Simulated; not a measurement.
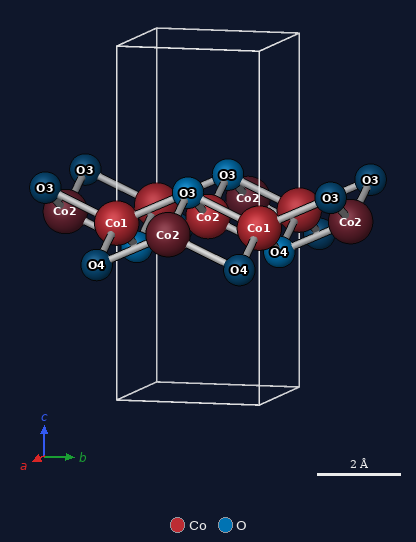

The starting structure (ball-and-stick view of the cell of the calculation, with the vacuum cut short, seen slightly off an axis; neighbours outside the cell are drawn fainter; atoms are numbered from 1 in the order of the input). An atom can appear more than once, as a periodic image. Near neighbours in the periodic cell (some may lie outside the picture): Co has 4 O at 1.96 Å; O has 4 Co at 1.96 Å.

**Geometry relaxation of CoO (part 1 of 2)**

CoO (slab, 4 atoms in the cell), computed with DFT PBE+D3(BJ), scalar-relativistic, plane waves, PAW, spin-polarised.

It belongs to a series of runs on one base structure; here: biaxial strain +0.020, atoms relaxed. Figures and captions count atoms from 1; the log counts them from 0 in places.

## Log
```
Warning: output.stress: scf.convergence.dr2_threshold = 1e-7 eV (the SCF's general default) is looser than the 4e-10 eV advised for a printed stress (1e-10 eV for each atom of the cell: 4). What an SCF threshold leaves in a stress goes as its square root, and in the free energy as the threshold itself, and one threshold admits the most on a small cell: of the crystals measured, under no hybrid functional and no lock of the moments, on runs that ended without the residual-converged pass, on stresses that held no estimate of that error, the worst erred by over 100 MPa in a component at 1e-7 eV an atom and by under 5 at 1e-10. Every solve of this run answers to scf.convergence.dr2_threshold, and the tensor of one is reported: a single SCF on the reported geometry and on this run's grids (its basis.xc_grid and basis.ecutrho_ratio typed), with scf.convergence.dr2_threshold at 4e-10 eV or tighter, prints it and tightens no other solve. Else set scf.convergence.dr2_threshold to 4e-10 eV or tighter. The threshold is an SCF's pass mark: one that does not reach it within its budget of iterations ends unconverged, or closes short of it on a stop that the run arms, and scf.convergence.dr2_threshold's page says what that costs each kind of run
Engine: dft, x86_64-unknown-linux-gnu
Pseudopotentials: kind: paw
Pseudopotential: Co, paw, valence charge 17, recommended cutoff 420 eV (normal), Co.paw
Pseudopotential: O, paw, valence charge 6, recommended cutoff 420 eV (normal), O.paw
Functional definition: PBE
  parameter kappa = 0.804
  parameter beta = 0.06672455060314922
  exchange = pbe_x(kappa = kappa, mu = beta*pi^2/3)
  correlation = pbe_c(beta = beta)
Crystal: 4 atoms, lattice volume = 382.343 Å³
Basis set: ecut = 420 eV, 7449 PW (Γ), exchange–correlation on 48×48×432 points (8 copies of the dense FFT grid, shifted against one another)
Bands: 30, of which v1, the nominal top of the filled ones, is band 23 counted from 1 (22 counted from 0)
Symmetry: 16 space group operations
Space group: P4/nmm (ITA 129), of the structure as read, at distance tolerance 7.3e-5 Å
Magnetic group: BNS 129.411 (UNI 1071), of the structure as read, at distance tolerance 7.3e-5 Å
k-points: 28 of 144
Non-local potential: Co, projectors of the file, l = 0: 3, l = 1: 2, l = 2: 3, l = 3: 1
Non-local potential: O, projectors of the file, l = 0: 2, l = 1: 2, l = 2: 1
PAW form: soft (Blöchl's): semilocal exchange-correlation on the pseudo side does not see the compensation charge
PAW one-centre angular grid: Co, 590 points (default); XC on 64 Gauss nodes
PAW one-centre angular grid: O, 110 points (default); XC on 64 Gauss nodes
Initial density: superposition of atomic densities (neutral atoms: chi_scale 0, normalization atom)
Starting moments: Σ|m| = 2.5 μB on 4 of 4 sites
Initial wavefunctions: pseudopotential atomic-orbital guess
Functional: x = pbe(κ = 0.804, μ = 0.2195149727645171), c = pbe(β = 0.06672455060314922)
SCF iter   1: F=—  HF=-11376.666172 eV  |F-HF|=—  |Δ(HF+E_count)|=         —  Δρ=1.48e-2 (↑1.48e-2 ↓1.44e-2)  dr2=1.80e0  dr2_m=1.75e-1  M=2.466 μB ∫|m|=2.512 μB  β_m=0.30  ethr=3.10e-3  ⟨swp⟩=13.3  Hψ=11656  notcnv=0
Mixer restart at iter 1: flushing history
preconditioner: auto → LDOS  [metal: Δε(μ)=0.020 eV  Ē_g=9.188 eV  σ=0.100 eV  W_gap=0.11  n_scr=46 (ndim 8)  ℏωp=10.4 eV  f_vac=0.834  D(μ)=4.98/eV (n_scr^D=14)]
spin=Collinear: LDOS preconditioning applied to the charge; magnetization (m = ρ↑ − ρ↓) channel mixes plain (no charge-response kernel on spin).
SCF iter   2: F=—  HF=-11380.263807 eV  |F-HF|=—  |Δ(HF+E_count)|=    3.60e0  Δρ=1.09e-2 (↑8.21e-3 ↓1.09e-2)  dr2=6.54e-1  dr2_m=9.15e-2  M=2.463 μB ∫|m|=2.515 μB  β_m=0.49  ethr=3.10e-3  ⟨swp⟩=2.7  Hψ=3141  notcnv=0  defer=80
SCF iter   3: F=—  HF=-11383.430704 eV  |F-HF|=—  |Δ(HF+E_count)|=    3.17e0  Δρ=3.68e-3 (↑2.96e-3 ↓3.68e-3)  dr2=4.53e-2  dr2_m=1.65e-2  M=2.526 μB ∫|m|=2.576 μB  β_m=0.64  ethr=1.42e-3  ⟨swp⟩=5.0  Hψ=4188  notcnv=0  defer=82
SCF iter   4: F=—  HF=-11384.584084 eV  |F-HF|=—  |Δ(HF+E_count)|=         —  Δρ=4.57e-2 (↑4.57e-2 ↓4.57e-2)  dr2=2.26e-1  dr2_m=7.19e0  M=5.685 μB ∫|m|=5.699 μB  β_m=1.00  ethr=9.84e-5  ⟨swp⟩=3.0  Hψ=4188  notcnv=0  defer=81  κ⁻¹=2.3e-2(r=2)
SCF iter   5: F=—  HF=-11384.624520 eV  |F-HF|=—  |Δ(HF+E_count)|=   4.04e-2  Δρ=2.18e-2 (↑2.18e-2 ↓1.93e-2)  dr2=4.16e0  dr2_m=1.37e-2  M=5.639 μB ∫|m|=5.670 μB  β_m=0.64  ethr=1.09e-4  ⟨swp⟩=5.4  Hψ=6167  notcnv=0  defer=81
SCF iter   6: F=—  HF=-11383.669254 eV  |F-HF|=—  |Δ(HF+E_count)|=   9.55e-1  Δρ=1.32e-2 (↑1.32e-2 ↓5.92e-3)  dr2=3.42e-1  dr2_m=2.79e-1  M=5.986 μB ∫|m|=6.020 μB  β_m=0.29  ethr=1.09e-4  ⟨swp⟩=4.2  Hψ=5091  notcnv=0  defer=105
SCF iter   7: F=—  HF=-11383.805815 eV  |F-HF|=—  |Δ(HF+E_count)|=   1.37e-1  Δρ=7.28e-3 (↑7.28e-3 ↓5.17e-3)  dr2=9.19e-2  dr2_m=1.16e-1  M=5.997 μB ∫|m|=6.036 μB  β_m=0.75  ethr=1.09e-4  ⟨swp⟩=3.7  Hψ=4405  notcnv=0  defer=105
SCF iter   8: F=—  HF=-11383.968981 eV  |F-HF|=—  |Δ(HF+E_count)|=   1.63e-1  Δρ=1.32e-3 (↑1.32e-3 ↓7.92e-4)  dr2=2.47e-3  dr2_m=2.94e-3  M=6.000 μB ∫|m|=6.051 μB  β_m=0.84  ethr=1.09e-4  ⟨swp⟩=3.0  Hψ=3421  notcnv=0  defer=104
SCF iter   9: F=—  HF=-11383.970998 eV  |F-HF|=—  |Δ(HF+E_count)|=   2.02e-3  Δρ=3.64e-4 (↑3.51e-4 ↓3.64e-4)  dr2=1.92e-4  dr2_m=3.78e-4  M=6.000 μB ∫|m|=6.050 μB  β_m=0.92  ethr=5.37e-6  ⟨swp⟩=3.7  Hψ=3926  notcnv=0  defer=103
SCF iter  10: F=—  HF=-11383.971266 eV  |F-HF|=—  |Δ(HF+E_count)|=   2.68e-4  Δρ=1.34e-4 (↑1.34e-4 ↓1.01e-4)  dr2=4.27e-5  dr2_m=3.26e-5  M=6.000 μB ∫|m|=6.051 μB  β_m=0.96  ethr=4.17e-7  ⟨swp⟩=3.6  Hψ=3734  notcnv=0  defer=104
SCF iter  11: F=—  HF=-11385.250590 eV  |F-HF|=—  |Δ(HF+E_count)|=         —  Δρ=5.56e-2 (↑5.56e-2 ↓5.23e-2)  dr2=3.86e-1  dr2_m=9.93e0  M=2.416 μB ∫|m|=2.646 μB  β_m=1.00  ethr=9.28e-8  ⟨swp⟩=2.9  Hψ=3390  notcnv=0  defer=103
Mixer restart at iter 11: flushing history
SCF iter  12: F=—  HF=-11383.868766 eV  |F-HF|=—  |Δ(HF+E_count)|=    1.38e0  Δρ=2.26e-2 (↑2.26e-2 ↓2.04e-2)  dr2=3.15e-1  dr2_m=1.44e0  M=3.937 μB ∫|m|=3.961 μB  β_m=0.96  ethr=1.09e-4  ⟨swp⟩=3.8  Hψ=4641  notcnv=0  defer=103
SCF iter  13: F=—  HF=-11383.938559 eV  |F-HF|=—  |Δ(HF+E_count)|=   6.98e-2  Δρ=2.26e-2 (↑1.78e-2 ↓2.26e-2)  dr2=8.73e-2  dr2_m=1.42e0  M=5.211 μB ∫|m|=5.233 μB  β_m=0.98  ethr=1.09e-4  ⟨swp⟩=3.0  Hψ=4600  notcnv=0  defer=100
SCF iter  14: F=—  HF=-11383.976898 eV  |F-HF|=—  |Δ(HF+E_count)|=   3.83e-2  Δρ=1.38e-2 (↑1.38e-2 ↓1.01e-2)  dr2=3.89e-2  dr2_m=4.86e-1  M=5.911 μB ∫|m|=5.941 μB  β_m=0.35  ethr=1.09e-4  ⟨swp⟩=3.0  Hψ=3959  notcnv=0  defer=100
SCF iter  15: F=—  HF=-11383.973593 eV  |F-HF|=—  |Δ(HF+E_count)|=   3.30e-3  Δρ=2.35e-3 (↑2.35e-3 ↓2.07e-3)  dr2=2.66e-2  dr2_m=1.96e-3  M=6.000 μB ∫|m|=6.048 μB  β_m=0.69  ethr=8.46e-5  ⟨swp⟩=2.9  Hψ=3907  notcnv=0  defer=103
SCF iter  16: F=—  HF=-11383.969792 eV  |F-HF|=—  |Δ(HF+E_count)|=   3.80e-3  Δρ=1.81e-3 (↑1.05e-3 ↓1.81e-3)  dr2=1.77e-3  dr2_m=6.45e-3  M=5.999 μB ∫|m|=6.050 μB  β_m=0.85  ethr=5.79e-5  ⟨swp⟩=3.1  Hψ=3393  notcnv=0  defer=103
SCF iter  17: F=—  HF=-11383.972497 eV  |F-HF|=—  |Δ(HF+E_count)|=   2.70e-3  Δρ=3.62e-3 (↑3.43e-3 ↓3.62e-3)  dr2=2.67e-3  dr2_m=4.24e-2  M=5.998 μB ∫|m|=6.045 μB  β_m=0.85  ethr=3.84e-6  ⟨swp⟩=3.1  Hψ=3846  notcnv=0  defer=104
SCF iter  18: F=—  HF=-11383.971952 eV  |F-HF|=—  |Δ(HF+E_count)|=   5.44e-4  Δρ=2.57e-3 (↑2.55e-3 ↓2.57e-3)  dr2=2.39e-3  dr2_m=2.20e-2  M=6.000 μB ∫|m|=6.056 μB  β_m=0.72  ethr=3.84e-6  ⟨swp⟩=3.6  Hψ=3994  notcnv=0  defer=103
SCF iter  19: F=—  HF=-11383.971463 eV  |F-HF|=—  |Δ(HF+E_count)|=   4.89e-4  Δρ=1.24e-3 (↑1.24e-3 ↓1.23e-3)  dr2=4.48e-4  dr2_m=5.16e-3  M=6.000 μB ∫|m|=6.053 μB  β_m=0.86  ethr=3.84e-6  ⟨swp⟩=2.8  Hψ=3065  notcnv=0  defer=103
SCF iter  20: F=—  HF=-11383.971284 eV  |F-HF|=—  |Δ(HF+E_count)|=   1.79e-4  Δρ=1.61e-4 (↑1.61e-4 ↓1.36e-4)  dr2=1.43e-5  dr2_m=7.28e-5  M=6.000 μB ∫|m|=6.051 μB  β_m=0.80  ethr=9.73e-7  ⟨swp⟩=3.3  Hψ=3539  notcnv=0  defer=103
SCF iter  21: F=—  HF=-11383.971283 eV  |F-HF|=—  |Δ(HF+E_count)|=         —  Δρ=1.20e-4 (↑1.20e-4 ↓1.14e-4)  dr2=1.95e-6  dr2_m=4.66e-5  M=6.000 μB ∫|m|=6.051 μB  ethr=3.10e-8  ⟨swp⟩=3.1  Hψ=3224  notcnv=0  defer=103
Mixer restart at iter 21: flushing history
SCF iter  22: F=—  HF=-11383.971278 eV  |F-HF|=—  |Δ(HF+E_count)|=         —  Δρ=2.65e-5 (↑2.09e-5 ↓2.65e-5)  dr2=2.39e-6  dr2_m=9.55e-7  M=6.000 μB ∫|m|=6.051 μB  β_m=0.80  ethr=9.28e-8  ⟨swp⟩=5.7  Hψ=4122  notcnv=0  defer=93
SCF iter  23: F=—  HF=-11383.971278 eV  |F-HF|=—  |Δ(HF+E_count)|=   4.93e-7  Δρ=1.58e-5 (↑9.26e-6 ↓1.58e-5)  dr2=3.11e-7  dr2_m=3.27e-7  M=6.000 μB ∫|m|=6.051 μB  β_m=0.90  ethr=5.19e-9  ⟨swp⟩=3.3  Hψ=3897  notcnv=0  defer=97
iter 24 did not close the SCF: its close was put off until two iterations running show no level that it waits for move by more than its bar (scf_convergence_deferred on its scf_iter line)
SCF iter  24: F=-11383.971281 eV  HF=-11383.971281 eV  |F-HF|=1.24e-7  |Δ(HF+E_count)|=   2.40e-6  Δρ=8.99e-6 (↑5.77e-6 ↓8.99e-6)  dr2=2.63e-7  dr2_m=5.43e-8  M=6.000 μB ∫|m|=6.051 μB  β_m=0.95  ethr=6.75e-10  ⟨swp⟩=21.6  Hψ=19377  notcnv=0
iter 25 did not close the SCF: its close was put off until two iterations running show no level that it waits for move by more than its bar (scf_convergence_deferred on its scf_iter line)
SCF iter  25: F=-11383.971281 eV  HF=-11383.971281 eV  |F-HF|=4.62e-7  |Δ(HF+E_count)|=   2.06e-7  Δρ=5.92e-6 (↑4.14e-6 ↓5.92e-6)  dr2=1.52e-7  dr2_m=1.02e-8  M=6.000 μB ∫|m|=6.051 μB  β_m=0.84  ethr=5.72e-10  ⟨swp⟩=14.5  Hψ=15548  notcnv=0
SCF iter  26: F=-11383.971281 eV  HF=-11383.971281 eV  |F-HF|=7.97e-8  |Δ(HF+E_count)|=   5.25e-7  Δρ=1.17e-6 (↑8.48e-7 ↓1.17e-6)  dr2=6.72e-9  dr2_m=1.04e-9  M=6.000 μB ∫|m|=6.051 μB  ethr=3.30e-10  ⟨swp⟩=14.1  Hψ=15208  notcnv=0
SCF 1 converged in 26 iterations: F = -11383.971281 eV  dr2 = 6.72e-9
  greatest PAW one-centre occupation: 1.003 electrons in one spin orbital (limit 2), on the Co atom at site 1 (counted from 0), in its partial waves of l = 1
relax step   1: F+E_penalty+E_count = -11383.97128122 eV  Δ(F+E_penalty+E_count) = +0.000e0 eV  max|allowed force component| = 3.214e-1 eV/Å  Δτ_max = 0.0000 Å  (26 SCF iters, dr2 threshold 2.50e-6 eV, accepted)
Initial density: handed on by an earlier stage of this run
Starting moments: Σ|m| = 2.5 μB on 4 of 4 sites; this step starts from the density that it was given
Initial wavefunctions: those handed on with the density
iter 1 solved again at ethr=2.41e-6 eV; its pass at ethr=3.10e-3 eV (dr2=1.11e-3 eV) is discarded
SCF iter   1: F=—  HF=-11383.977368 eV  |F-HF|=—  |Δ(HF+E_count)|=         —  Δρ=4.68e-4 (↑4.68e-4 ↓4.00e-4)  dr2=1.16e-3  dr2_m=2.52e-4  M=6.000 μB ∫|m|=6.053 μB  β_m=0.65  ethr=2.41e-6  ⟨swp⟩=2.8  Hψ=5575  notcnv=0  defer=103
preconditioner: auto → LDOS  [metal: Δε(μ)=0.012 eV  Ē_g=9.285 eV  σ=0.100 eV  W_gap=0.07  n_scr=12 (ndim 8)  ℏωp=10.4 eV  f_vac=0.851  D(μ)=5.25/eV (n_scr^D=14)]
spin=Collinear: LDOS preconditioning applied to the charge; magnetization (m = ρ↑ − ρ↓) channel mixes plain (no charge-response kernel on spin).
SCF iter   2: F=—  HF=-11383.978022 eV  |F-HF|=—  |Δ(HF+E_count)|=   6.54e-4  Δρ=1.87e-4 (↑1.53e-4 ↓1.87e-4)  dr2=1.42e-4  dr2_m=5.08e-5  M=6.000 μB ∫|m|=6.053 μB  β_m=0.46  ethr=2.41e-6  ⟨swp⟩=2.6  Hψ=2783  notcnv=0  defer=103
SCF iter   3: F=—  HF=-11383.978047 eV  |F-HF|=—  |Δ(HF+E_count)|=   2.41e-5  Δρ=1.03e-4 (↑8.77e-5 ↓1.03e-4)  dr2=1.63e-5  dr2_m=2.34e-5  M=6.000 μB ∫|m|=6.053 μB  β_m=0.68  ethr=3.09e-7  ⟨swp⟩=2.8  Hψ=3066  notcnv=0  defer=103
SCF iter   4: F=—  HF=-11383.978120 eV  |F-HF|=—  |Δ(HF+E_count)|=   7.31e-5  Δρ=3.23e-5 (↑3.23e-5 ↓2.67e-5)  dr2=1.96e-6  dr2_m=2.30e-6  M=6.000 μB ∫|m|=6.053 μB  β_m=0.84  ethr=3.54e-8  ⟨swp⟩=3.1  Hψ=3230  notcnv=0  defer=103
iter 5 did not close the SCF: its close was put off until two iterations running show no level that it waits for move by more than its bar (scf_convergence_deferred on its scf_iter line)
SCF iter   5: F=-11383.978126 eV  HF=-11383.978126 eV  |F-HF|=1.20e-7  |Δ(HF+E_count)|=   6.66e-6  Δρ=1.92e-5 (↑1.48e-5 ↓1.92e-5)  dr2=1.81e-6  dr2_m=1.39e-7  M=6.000 μB ∫|m|=6.053 μB  β_m=0.72  ethr=4.27e-9  ⟨swp⟩=21.6  Hψ=20085  notcnv=0
iter 6 did not close the SCF: its close was put off until two iterations running show no level that it waits for move by more than its bar (scf_convergence_deferred on its scf_iter line)
SCF iter   6: F=-11383.978128 eV  HF=-11383.978127 eV  |F-HF|=5.53e-7  |Δ(HF+E_count)|=   1.14e-6  Δρ=4.13e-6 (↑1.94e-6 ↓4.13e-6)  dr2=3.51e-8  dr2_m=2.13e-8  M=6.000 μB ∫|m|=6.053 μB  β_m=0.81  ethr=3.93e-9  ⟨swp⟩=15.3  Hψ=15880  notcnv=0
iter 7 did not close the SCF: its close was put off until two iterations running show no level that it waits for move by more than its bar (scf_convergence_deferred on its scf_iter line)
SCF iter   7: F=-11383.978128 eV  HF=-11383.978128 eV  |F-HF|=9.63e-8  |Δ(HF+E_count)|=   4.79e-7  Δρ=1.88e-6 (↑1.88e-6 ↓1.60e-6)  dr2=7.26e-9  dr2_m=5.81e-9  M=6.000 μB ∫|m|=6.053 μB  β_m=0.91  ethr=7.64e-11  ⟨swp⟩=13.1  Hψ=14052  notcnv=0
SCF iter   8: F=-11383.978128 eV  HF=-11383.978128 eV  |F-HF|=1.63e-8  |Δ(HF+E_count)|=   8.88e-8  Δρ=5.71e-7 (↑4.10e-7 ↓5.71e-7)  dr2=9.68e-10  dr2_m=2.79e-10  M=6.000 μB ∫|m|=6.053 μB  ethr=1.58e-11  ⟨swp⟩=11.8  Hψ=13448  notcnv=0
SCF 2 converged in 8 iterations: F = -11383.978128 eV  dr2 = 9.68e-10
relax step   2: F+E_penalty+E_count = -11383.97812805 eV  Δ(F+E_penalty+E_count) = -6.847e-3 eV  max|allowed force component| = 2.310e-1 eV/Å  Δτ_max = 0.0124 Å  (8 SCF iters, dr2 threshold 6.45e-6 eV, accepted)
SCF iter   1: F=—  HF=-11383.980116 eV  |F-HF|=—  |Δ(HF+E_count)|=         —  Δρ=1.20e-3 (↑1.20e-3 ↓1.07e-3)  dr2=7.64e-3  dr2_m=1.75e-3  M=6.000 μB ∫|m|=6.057 μB  β_m=0.65  ethr=1.72e-4  ⟨swp⟩=2.9  Hψ=3758  notcnv=0  defer=103
preconditioner: auto → LDOS  [metal: Δε(μ)=0.023 eV  Ē_g=9.234 eV  σ=0.100 eV  W_gap=0.13  n_scr=12 (ndim 8)  ℏωp=10.4 eV  f_vac=0.850  D(μ)=5.06/eV (n_scr^D=14)]
spin=Collinear: LDOS preconditioning applied to the charge; magnetization (m = ρ↑ − ρ↓) channel mixes plain (no charge-response kernel on spin).
SCF iter   2: F=—  HF=-11383.984532 eV  |F-HF|=—  |Δ(HF+E_count)|=   4.42e-3  Δρ=4.76e-4 (↑4.01e-4 ↓4.76e-4)  dr2=9.35e-4  dr2_m=3.47e-4  M=6.000 μB ∫|m|=6.058 μB  β_m=0.47  ethr=1.66e-5  ⟨swp⟩=3.1  Hψ=3781  notcnv=0  defer=103
SCF iter   3: F=—  HF=-11383.984669 eV  |F-HF|=—  |Δ(HF+E_count)|=   1.38e-4  Δρ=2.64e-4 (↑2.27e-4 ↓2.64e-4)  dr2=1.07e-4  dr2_m=1.55e-4  M=6.000 μB ∫|m|=6.058 μB  β_m=0.68  ethr=2.03e-6  ⟨swp⟩=2.8  Hψ=2843  notcnv=0  defer=103
SCF iter   4: F=—  HF=-11383.985119 eV  |F-HF|=—  |Δ(HF+E_count)|=   4.50e-4  Δρ=8.17e-5 (↑8.17e-5 ↓6.77e-5)  dr2=1.05e-5  dr2_m=1.59e-5  M=6.000 μB ∫|m|=6.058 μB  β_m=0.84  ethr=2.32e-7  ⟨swp⟩=3.1  Hψ=3327  notcnv=0  defer=103
SCF iter   5: F=—  HF=-11383.985155 eV  |F-HF|=—  |Δ(HF+E_count)|=   3.63e-5  Δρ=3.65e-5 (↑3.13e-5 ↓3.65e-5)  dr2=7.08e-6  dr2_m=5.20e-7  M=6.000 μB ∫|m|=6.058 μB  β_m=0.74  ethr=2.28e-8  ⟨swp⟩=3.0  Hψ=3606  notcnv=0  defer=103
iter 6 did not close the SCF: its close was put off until two iterations running show no level that it waits for move by more than its bar (scf_convergence_deferred on its scf_iter line)
SCF iter   6: F=-11383.985157 eV  HF=-11383.985156 eV  |F-HF|=1.53e-6  |Δ(HF+E_count)|=   4.68e-7  Δρ=1.28e-5 (↑4.33e-6 ↓1.28e-5)  dr2=3.56e-7  dr2_m=1.41e-7  M=6.000 μB ∫|m|=6.058 μB  β_m=0.78  ethr=7.25e-9  ⟨swp⟩=23.6  Hψ=20922  notcnv=0
iter 7 did not close the SCF: its close was put off until two iterations running show no level that it waits for move by more than its bar (scf_convergence_deferred on its scf_iter line)
SCF iter   7: F=-11383.985157 eV  HF=-11383.985157 eV  |F-HF|=2.79e-7  |Δ(HF+E_count)|=   1.49e-6  Δρ=5.20e-6 (↑4.79e-6 ↓5.20e-6)  dr2=6.09e-8  dr2_m=4.50e-8  M=6.000 μB ∫|m|=6.058 μB  β_m=0.89  ethr=7.73e-10  ⟨swp⟩=15.6  Hψ=15575  notcnv=0
iter 8 did not close the SCF: its close was put off until two iterations running show no level that it waits for move by more than its bar (scf_convergence_deferred on its scf_iter line)
SCF iter   8: F=-11383.985158 eV  HF=-11383.985157 eV  |F-HF|=6.51e-8  |Δ(HF+E_count)|=   2.92e-7  Δρ=2.74e-6 (↑1.21e-6 ↓2.74e-6)  dr2=9.17e-9  dr2_m=6.72e-9  M=6.000 μB ∫|m|=6.058 μB  β_m=0.95  ethr=1.32e-10  ⟨swp⟩=13.1  Hψ=14287  notcnv=0
SCF iter   9: F=-11383.985158 eV  HF=-11383.985158 eV  |F-HF|=2.77e-8  |Δ(HF+E_count)|=   5.17e-8  Δρ=9.99e-7 (↑4.39e-7 ↓9.99e-7)  dr2=2.01e-9  dr2_m=7.56e-10  M=6.000 μB ∫|m|=6.058 μB  ethr=1.99e-11  ⟨swp⟩=11.1  Hψ=13067  notcnv=0
SCF 3 converged in 9 iterations: F = -11383.985158 eV  dr2 = 2.01e-9
relax step   3: F+E_penalty+E_count = -11383.98515756 eV  Δ(F+E_penalty+E_count) = -7.030e-3 eV  max|allowed force component| = 1.562e-2 eV/Å  Δτ_max = 0.0323 Å  (9 SCF iters, dr2 threshold 3.34e-6 eV, accepted)
SCF iter   1: F=—  HF=-11383.985043 eV  |F-HF|=—  |Δ(HF+E_count)|=         —  Δρ=7.94e-5 (↑7.94e-5 ↓7.19e-5)  dr2=3.37e-5  dr2_m=7.69e-6  M=6.000 μB ∫|m|=6.058 μB  β_m=0.65  ethr=7.28e-7  ⟨swp⟩=2.2  Hψ=3365  notcnv=0
preconditioner: auto → LDOS  [metal: Δε(μ)=0.019 eV  Ē_g=9.244 eV  σ=0.100 eV  W_gap=0.11  n_scr=12 (ndim 8)  ℏωp=10.4 eV  f_vac=0.850  D(μ)=5.11/eV (n_scr^D=14)]
spin=Collinear: LDOS preconditioning applied to the charge; magnetization (m = ρ↑ − ρ↓) channel mixes plain (no charge-response kernel on spin).
SCF iter   2: F=—  HF=-11383.985184 eV  |F-HF|=—  |Δ(HF+E_count)|=   1.41e-4  Δρ=3.20e-5 (↑2.64e-5 ↓3.20e-5)  dr2=4.09e-6  dr2_m=1.53e-6  M=6.000 μB ∫|m|=6.057 μB  β_m=0.46  ethr=7.34e-8  ⟨swp⟩=3.0  Hψ=3592  notcnv=0
SCF iter   3: F=—  HF=-11383.985185 eV  |F-HF|=—  |Δ(HF+E_count)|=   1.67e-6  Δρ=1.76e-5 (↑1.51e-5 ↓1.76e-5)  dr2=4.47e-7  dr2_m=6.93e-7  M=6.000 μB ∫|m|=6.057 μB  β_m=0.68  ethr=8.89e-9  ⟨swp⟩=2.8  Hψ=2791  notcnv=0
SCF iter   4: F=—  HF=-11383.985188 eV  |F-HF|=—  |Δ(HF+E_count)|=   2.60e-6  Δρ=5.50e-6 (↑5.50e-6 ↓4.12e-6)  dr2=4.85e-8  dr2_m=6.65e-8  M=6.000 μB ∫|m|=6.057 μB  β_m=0.84  ethr=9.72e-10  ⟨swp⟩=3.1  Hψ=3359  notcnv=0
SCF iter   5: F=-11383.985188 eV  HF=-11383.985188 eV  |F-HF|=1.40e-7  |Δ(HF+E_count)|=   4.11e-7  Δρ=2.98e-6 (↑2.16e-6 ↓2.98e-6)  dr2=4.31e-8  dr2_m=3.28e-9  M=6.000 μB ∫|m|=6.057 μB  ethr=1.05e-10  ⟨swp⟩=17.1  Hψ=17144  notcnv=0
SCF 4 converged in 5 iterations: F = -11383.985188 eV  dr2 = 4.31e-8
  Residual-converged pass: ⟨swp⟩=1.0  Hψ=1908  notcnv=0  max |occ|·‖R‖ = 7.1e-9 eV (tolerance 1.0e-8 eV)  dr2=4.31e-8  dr2_m=3.28e-9  dr2_onsite=1.85e-8  max |Δocc| = 2.5e-11
relax step   4: F+E_penalty+E_count = -11383.98518847 eV  Δ(F+E_penalty+E_count) = -3.091e-5 eV  max|allowed force component| = 1.117e-3 eV/Å  Δτ_max = 0.0021 Å  (5 SCF iters, accepted)
```

The PBE+D3(BJ) relaxation behind this (4 atoms in its input) took 95 s on 2 threads of Intel Xeon 6975P-C (Granite Rapids), with a peak memory of 1.1 GiB. Command: `dft run input.yaml --threads 2 --pin off --max-ram 5120MiB --backend cpu --events-out ev --progress --plain --runs-dir out`. The host was shared with other jobs. The program was a development build.
